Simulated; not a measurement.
A series of calculations on SiNH₇O

### Relaxation

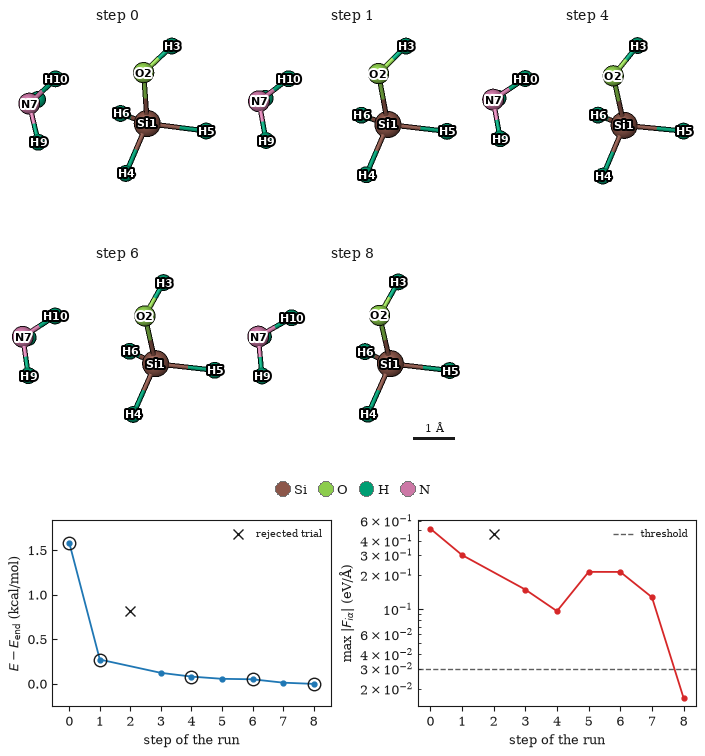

Frames of a relaxation of SiNH₇O, marked on the history of the run. The picture is a ball-and-stick view, seen at a tilt.

The run was meant to prepare an end point of a later path (reaction) calculation, from a guessed geometry; whether the relaxed structure still is that end point isn't judged here.

The calculation used an electronic-structure code, RKS PBE-D4/def2-SVP. Set-up: no spin polarisation; force threshold 0.03 eV/Å; at most 50 steps.

> Describe the path.

Over 7 accepted moves (8 points after the start) the energy falls by 1.58 kcal/mol. Largest force component: 0.51 eV/Å at the start, 0.017 eV/Å at the end. The line search rejected the trial step at point 2 of the run, counted from 0. An H atom moves most after the best rigid fit: 0.33 Å. Largest moves by element: H 0.33 Å, Si 0.22 Å, N 0.22 Å, O 0.12 Å. Near-neighbour distances that change, for instance: H–N 1.041 → 1.031 Å, O–Si 1.686 → 1.691 Å. Bond angles that change, for instance: O–Si–H 105.6° → 110.3°, O–Si–H 109.6° → 106.5°, O–Si–H 115.3° → 113.0°. From step 0 to 1: H atoms move most (0.19 Å), energy −1.31 kcal/mol. From step 1 to 4: an H atom moves most (0.09 Å), energy −0.19 kcal/mol. From step 4 to 6: an H atom moves most (0.12 Å), energy −0.03 kcal/mol. From step 6 to 8: an H atom moves most (0.06 Å), energy −0.05 kcal/mol.

```json
{"step": "0", "E − E(0), kcal/mol": "0.00", "largest force component, eV/Å": "0.5110", "note": ""}
{"step": "1", "E − E(0), kcal/mol": "-1.31", "largest force component, eV/Å": "0.2997", "note": ""}
{"step": "2", "E − E(0), kcal/mol": "-0.77", "largest force component, eV/Å": "0.4593", "note": "rejected"}
{"step": "3", "E − E(0), kcal/mol": "-1.46", "largest force component, eV/Å": "0.1489", "note": ""}
{"step": "4", "E − E(0), kcal/mol": "-1.50", "largest force component, eV/Å": "0.0963", "note": ""}
{"step": "5", "E − E(0), kcal/mol": "-1.53", "largest force component, eV/Å": "0.2131", "note": ""}
{"step": "6", "E − E(0), kcal/mol": "-1.53", "largest force component, eV/Å": "0.2129", "note": ""}
{"step": "7", "E − E(0), kcal/mol": "-1.57", "largest force component, eV/Å": "0.1275", "note": ""}
{"step": "8", "E − E(0), kcal/mol": "-1.58", "largest force component, eV/Å": "0.0166", "note": ""}
```

Limits of the set-up: the start holds two separate molecules, 2.2 Å apart at their closest, whose relative position is a soft coordinate.

### Relaxation

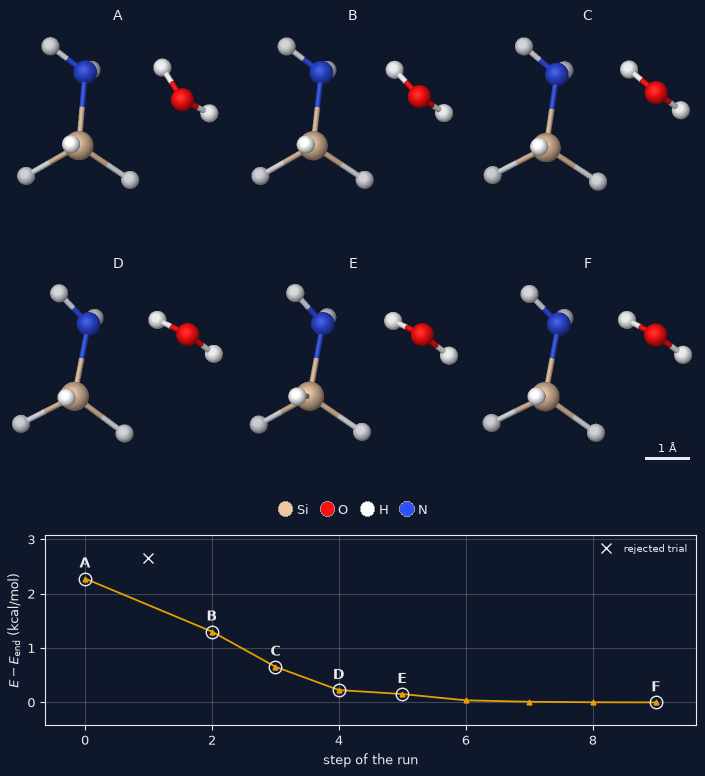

Frames of a relaxation of SiNH₇O, marked on the history of the run. A ball-and-stick model, seen at a tilt.

The run was meant to prepare an end point of a later path (reaction) calculation, from a guessed geometry; whether the relaxed structure still is that end point isn't judged here.

The calculation used an electronic-structure code, RKS PBE-D4/def2-SVP.

Input
```yaml
crystal:
  periodic: [false, false, false]
  atoms:
    - { symbol: Si, position_ang: [0.407962, -0.349981, -0.27597] }
    - { symbol: O, position_ang: [-0.679896, -0.018672, 2.37817] }
    - { symbol: H, position_ang: [-1.419926, -0.644486, 2.266528] }
    - { symbol: H, position_ang: [0.869611, -0.414315, -1.720922] }
    - { symbol: H, position_ang: [0.701874, 1.031944, 0.21433] }
    - { symbol: H, position_ang: [-1.045082, -0.717431, -0.302571] }
    - { symbol: "N", position_ang: [1.290587, -1.53931, 0.75233] }
    - { symbol: H, position_ang: [1.120307, -2.516083, 0.485225] }
    - { symbol: H, position_ang: [2.307453, -1.398054, 0.77966] }
    - { symbol: H, position_ang: [0.096109, -0.635112, 2.432521] }
basis:
  gaussian: { orbitals: def2-SVP }
hamiltonian:
  xc: pbe
  dispersion: d4
relax:
  f_tol: 0.03
  max_steps: 50
output:
  orbitals: {}
```

Launched with:
```bash
dft run input.yaml --threads 1 --pin off --max-ram 2048MiB --backend cpu --events-out ev --progress --plain --runs-dir out
```

Q: Describe the path.

A: Over 8 accepted moves (9 points after the start) the energy falls by 2.28 kcal/mol. Largest force component: 0.43 eV/Å at the start, 0.03 eV/Å at the end. The line search rejected the trial step at point 1 of the run, counted from 0. The atom that moves furthest after the best rigid fit is O2 (0.30 Å). By element the largest moves are O 0.30 Å, H 0.27 Å, N 0.14 Å, Si 0.12 Å. Some distances before and after: Si1–N7 1.803 → 1.775 Å, Si1–H4 1.518 → 1.513 Å. Among the angles between lasting bonds that change: Si1–N7–H8 113.4° → 116.0°, H5–Si1–H6 115.0° → 112.7°, H4–Si1–N7 111.5° → 113.6°. Cost: 38 s on 1 thread of Arm Neoverse N1, with other jobs on the host, peak memory 0.12 GiB. From step 0 to 2: H10 moves most (0.10 Å), energy −0.98 kcal/mol. From step 2 to 3: O2 moves most (0.10 Å), energy −0.65 kcal/mol. From step 3 to 4: O and H atoms move most (0.15 Å), energy −0.43 kcal/mol. From step 4 to 5: H6 moves most (0.12 Å), energy −0.07 kcal/mol. From step 5 to 9: H6 moves most (0.10 Å), energy −0.15 kcal/mol.

```csv
step,"E − E(0), kcal/mol","largest force component, eV/Å",note
0,0.00,0.4271,
1,0.38,1.8640,rejected
2,-0.98,0.5907,
3,-1.62,0.4341,
4,-2.05,0.1136,
5,-2.13,0.1026,
6,-2.24,0.0871,
7,-2.27,0.0499,
8,-2.28,0.0371,
9,-2.28,0.0298,
```

Limits of the set-up: the start holds two separate molecules, 2.3 Å apart at their closest, whose relative position is a soft coordinate.

### Path

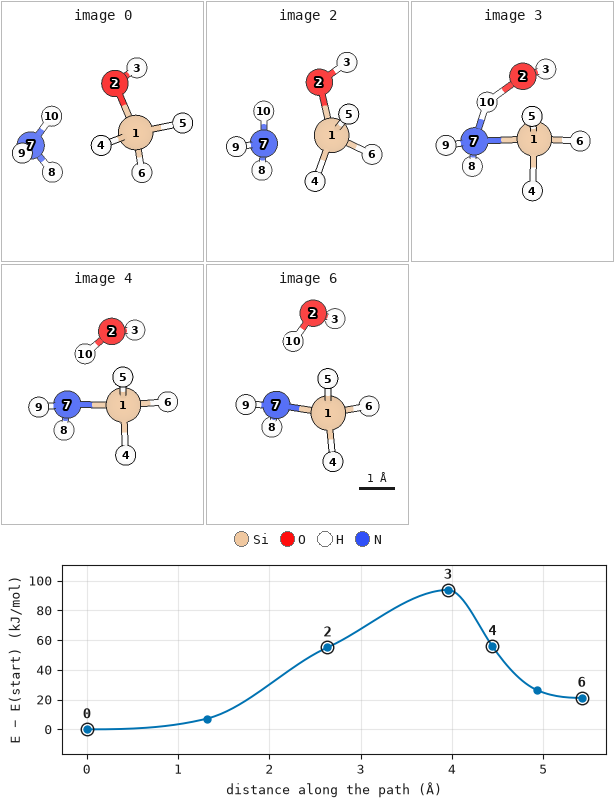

NEB run on SiNH$_{7}$O, made up at the start of SiH4O and NH3. Images are numbered from 0 (start) to 6 (end). The picture is a ball-and-stick view, seen at a tilt.

Level of theory: RKS PBE-D4/def2-SVP. Settings: 5 movable images; climbing image; force threshold 0.05 eV/Å; iteration limit 60; starting path through a guess of the saddle point.

### Describe the mechanism and the energy profile.

Breaking: N7–H10 (1.03 → 1.21 at the top → 1.92 Å), Si1–O2 (1.69 → 2.01 at the top → 3.17 Å). Forming: O2–H10 (2.20 → 1.31 at the top → 0.99 Å), Si1–N7 (3.43 → 1.95 at the top → 1.77 Å). The energy climbs by 93.9 kJ/mol to image 3 and then falls by 72.7 kJ/mol, so the end point sits at +21.2 kJ/mol. The band is converged. At the top, the vibrational analysis gives one imaginary mode (794i cm⁻¹), as a transition state must have.

Limits of the set-up: the start holds two separate molecules, 2.2 Å apart at their closest, whose relative position is a soft coordinate.

The run took 4.5 min on 1 thread of Arm Neoverse N1, with other jobs on the host, peak memory 0.11 GiB.
